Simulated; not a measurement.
# BePd3: a trial structure relaxed

Where does BePd3 go from the start given, TiAl3 (D0_22) type (I4/mmm, No. 139)?

Program: an electronic-structure code. Level of theory: DFT PBE, scalar-relativistic, plane waves, PAW. These are calculated values, not measurements.

### Step 1. Starting point

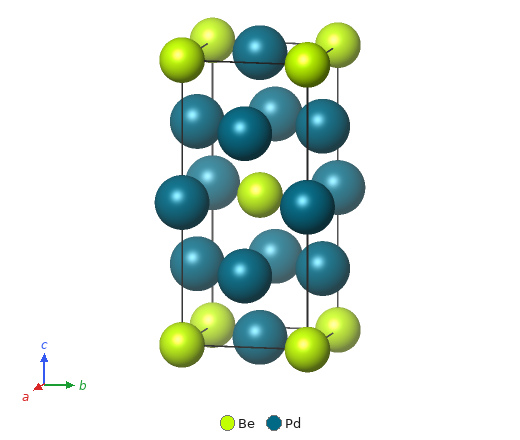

The starting structure, seen slightly off an axis (beryllium green, palladium blue). Atoms on the faces are drawn again on the opposite ones. The cell drawn here is the conventional one.

Structure file:

```cif
data_structure
_symmetry_space_group_name_H-M 'P 1'
_symmetry_Int_Tables_number 1
_cell_length_a 4.7763
_cell_length_b 4.7763
_cell_length_c 4.7763
_cell_angle_alpha 135.550
_cell_angle_beta 135.550
_cell_angle_gamma 64.676
_cell_volume 52.68
loop_
_atom_site_label
_atom_site_type_symbol
_atom_site_fract_x
_atom_site_fract_y
_atom_site_fract_z
_atom_site_occupancy
Be1 Be 0.00000 0.00000 0.00000 1
Pd1 Pd 0.50000 0.50000 0.00000 1
Pd2 Pd 0.25000 0.75000 0.50000 1
Pd3 Pd 0.75000 0.25000 0.50000 1
```

### Step 2. Probe: one point at the start

Contents of input.yaml:

```yaml
crystal:
  lattice:
    - [-1.8066012173, 1.8066012173, 4.0355247972]
    - [1.8066012173, -1.8066012173, 4.0355247972]
    - [1.8066012173, 1.8066012173, -4.0355247972]
  atoms:
    - { symbol: Be, position: [0.0, 0.0, 0.0] }
    - { symbol: Pd, position: [0.5, 0.5, 0.0] }
    - { symbol: Pd, position: [0.25, 0.75, 0.5] }
    - { symbol: Pd, position: [0.75, 0.25, 0.5] }
basis:
  ecutwfc: 420
kpoints:
  mp_grid: { grid: [8, 8, 8] }
hamiltonian:
  xc: pbe
scf:
  occupations: { method: gaussian, width: 0.1 }
  lower_state_search: "off"
output:
  forces: true
  stress: true
  eigenvalues: true
```

The run is started by

```sh
$ dft run input.yaml --threads 1 --pin off --max-ram 2560MiB --backend cpu --events-out ev --progress --plain --runs-dir out
```

The log of the run, cut to the lines that bear on the results:

```text
Warning: RAYON_NUM_THREADS=1 ignored (pool sized by the plan → 1); use --threads N
[...]
Pseudopotentials: kind: paw
Pseudopotential: Be, paw, valence charge 2, recommended cutoff 420 eV (normal), Be.paw
Pseudopotential: Pd, paw, valence charge 18, recommended cutoff 420 eV (normal), Pd.paw
Functional definition: PBE
[...]
Crystal: 4 atoms, lattice volume = 52.685 Å³
Basis set: ecut = 420 eV, 1009 PW (Γ), exchange–correlation on 64×64×64 points (8 copies of the dense FFT grid, shifted against one another)
Bands: 34, of which v1, the nominal top of the filled ones, is band 28 counted from 1 (27 counted from 0)
Symmetry: 16 space group operations
Space group: I4/mmm (ITA 139), of the structure as read, at distance tolerance 3.7e-5 Å
[...]
SCF converged after 7 iterations
Free energy (F): -21011.756538 eV
[...]
E sigma→0 (E₀):  -21011.748421 eV
Entropy (-TS):   -0.016234 eV (-4.059 meV/atom)
Fermi energy:    18.194801 eV
[...]
--- Forces (eV/Å), atoms counted from 1 ---
  atom   1  Be    -0.00000000     0.00000000    -0.00000000
  atom   2  Pd     0.00000000    -0.00000000    -0.00000000
  atom   3  Pd     0.00000000    -0.00000000     0.00000000
  atom   4  Pd    -0.00000000    -0.00000000     0.00000000
[...]
--- Stress (GPa, compression-positive) ---
       15.397067       0.000000      -0.000000
        0.000000      15.397067      -0.000000
        0.000000       0.000000       2.903474
  P = ⅓ Tr σ = 11.2325 GPa (112.325 kbar)
--- Band table (eV; the first three rows and the last of 59) ---
[...]
```

It took 6.5 s on 1 thread of Intel Xeon Platinum 8259CL at 2.50GHz (Skylake/Cascade Lake), shared host; peak memory 0.43 GiB.

From the probe: pressure 11.2 GPa, largest force 0.00 eV/Å, gap on this mesh none (metal). Stress or forces are large, so a loose relaxation on a coarse mesh comes first.

(Part 1 of 4 ends here.)
